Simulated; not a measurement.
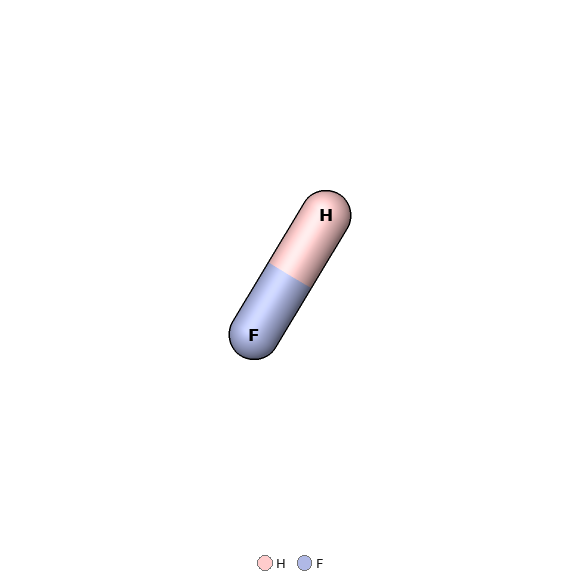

The geometry was computed by an optimisation with PBE0-D4/def2-TZVP. Properties computed with RKS PBE0-D4/def2-TZVP.

**What is the dipole moment?**

1.93 D.

**Estimate the harmonic zero-point energy.**

24.8 kJ/mol.

Cost: the PBE0-D4/def2-TZVP vibrational analysis behind this (2 atoms in its input) took 0.75 s of wall time on 4 threads of Arm Neoverse V2. The host was shared with other jobs. The program was a development build.
